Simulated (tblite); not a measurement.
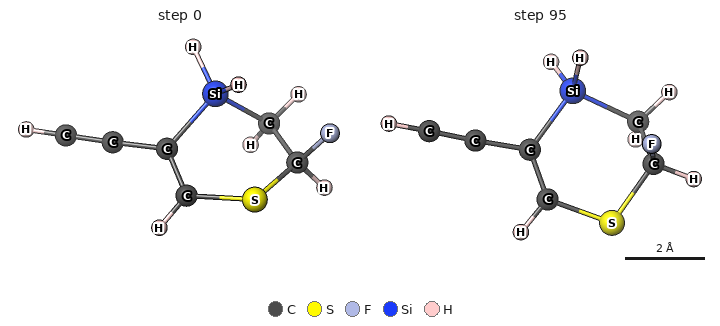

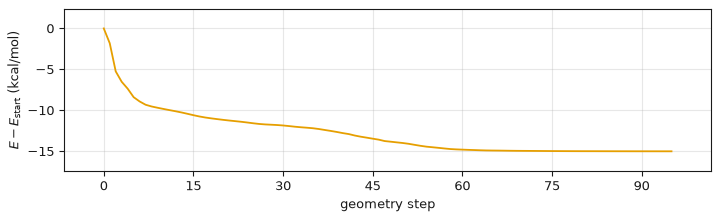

First and last geometry of a relaxation of C$_{6}$H$_{7}$FSSi, with the history of the run. Style: ball-and-stick. Shown at a tilt.

Method: tblite 0.8.0, GFN2-xTB geometry optimisation, gas phase. 

Q: What do the curves and the structures tell?

A: It converged. The F atom moves most after the best rigid fit: 1.20 Å. By element the largest moves are F 1.20 Å, S 1.14 Å, H 1.09 Å, C 0.73 Å, Si 0.43 Å. Among the contacts that change: S–Si 3.007 → 3.510 Å, C–H 1.129 → 1.089 Å, C–Si 1.873 → 1.909 Å, C–S 1.795 → 1.831 Å. Bond angles that change, for instance: S–C–H 124.7° → 109.6°, C–C–S 118.2° → 129.1°, C–S–C 115.3° → 105.0°. Among other motions, torsion angles change about C–S by about 60°, C–S by about 50°, C–Si by about 45°. After 95 geometry steps the energy has fallen by 15.0 kcal/mol. The run took 1.4 s on 1 thread of Arm Neoverse N1, on a shared host.

```json
{"step": "0", "E − E(0), kcal/mol": "0.00"}
{"step": "1", "E − E(0), kcal/mol": "-1.81"}
{"step": "2", "E − E(0), kcal/mol": "-5.25"}
{"step": "3", "E − E(0), kcal/mol": "-6.52"}
{"step": "4", "E − E(0), kcal/mol": "-7.36"}
{"step": "5", "E − E(0), kcal/mol": "-8.40"}
{"step": "6", "E − E(0), kcal/mol": "-8.92"}
{"step": "7", "E − E(0), kcal/mol": "-9.32"}
{"step": "8", "E − E(0), kcal/mol": "-9.53"}
{"step": "9", "E − E(0), kcal/mol": "-9.69"}
{"step": "10", "E − E(0), kcal/mol": "-9.84"}
{"step": "14", "E − E(0), kcal/mol": "-10.43"}
{"step": "19", "E − E(0), kcal/mol": "-11.08"}
{"step": "23", "E − E(0), kcal/mol": "-11.40"}
{"step": "28", "E − E(0), kcal/mol": "-11.76"}
{"step": "32", "E − E(0), kcal/mol": "-12.01"}
{"step": "37", "E − E(0), kcal/mol": "-12.41"}
{"step": "41", "E − E(0), kcal/mol": "-12.90"}
{"step": "46", "E − E(0), kcal/mol": "-13.58"}
{"step": "50", "E − E(0), kcal/mol": "-13.99"}
{"step": "55", "E − E(0), kcal/mol": "-14.51"}
{"step": "59", "E − E(0), kcal/mol": "-14.77"}
{"step": "64", "E − E(0), kcal/mol": "-14.90"}
{"step": "68", "E − E(0), kcal/mol": "-14.94"}
{"step": "73", "E − E(0), kcal/mol": "-14.97"}
{"step": "77", "E − E(0), kcal/mol": "-14.99"}
{"step": "82", "E − E(0), kcal/mol": "-15.00"}
{"step": "86", "E − E(0), kcal/mol": "-15.00"}
{"step": "91", "E − E(0), kcal/mol": "-15.01"}
{"step": "95", "E − E(0), kcal/mol": "-15.01"}
```
